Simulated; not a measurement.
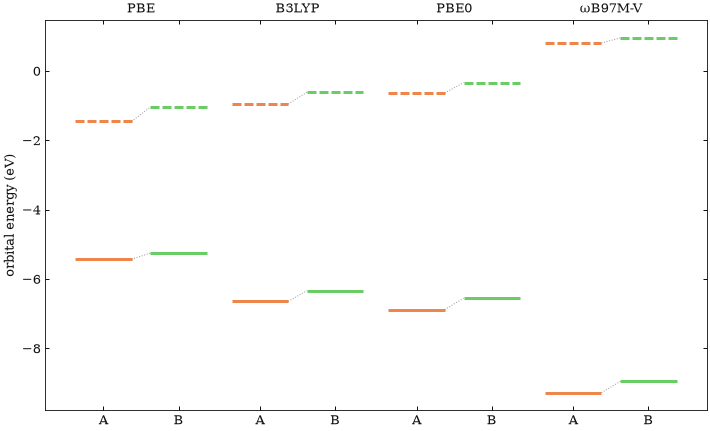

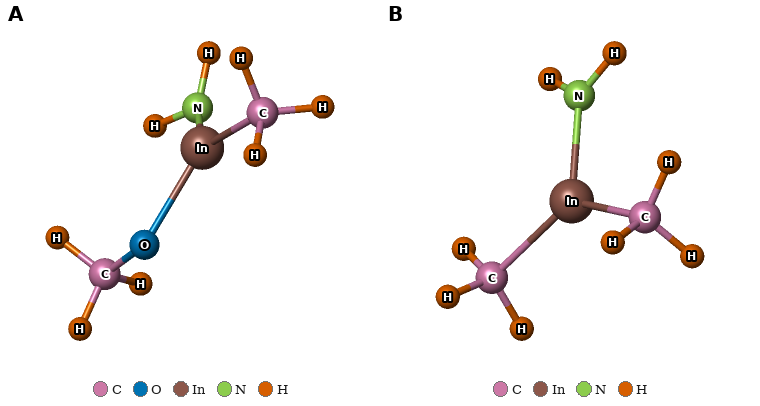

One change: A, C₂H₈InNO (SMILES C[O][In]([CH3])[NH2]), becomes B, C₂H₈InN (SMILES [CH3][In]([CH3])[NH2]). CH₃O (bound through O) on In is replaced by CH₃. HOMO (solid) and LUMO (dashed) computed in def2-TZVPP at PBE0-D4/def2-TZVP geometries, both minima by their frequencies, gas phase. Empty levels above zero depend strongly on the basis.

> What does the change do to HOMO and LUMO?

PBE: the HOMO rises by 0.18 eV, the LUMO rises by 0.42 eV, and the separation goes from 3.97 to 4.21 eV. B3LYP: the HOMO rises by 0.31 eV, the LUMO rises by 0.34 eV, and the separation goes from 5.69 to 5.72 eV. PBE0: the HOMO rises by 0.33 eV, the LUMO rises by 0.30 eV, and the separation goes from 6.24 to 6.22 eV. ωB97M-V: the HOMO rises by 0.32 eV, the LUMO rises by 0.15 eV, and the separation goes from 10.08 to 9.90 eV.

> Do the functionals agree on the effect?

They agree on the direction for both levels; the HOMO shift lies between 0.18 and 0.33 eV and the LUMO shift between 0.15 and 0.42 eV, while the separations themselves differ by up to 6.1 eV between functionals.

Caveats: core potentials past krypton; spin-orbit coupling is left out, and with In it can shift these values; one conformer of each flexible molecule.
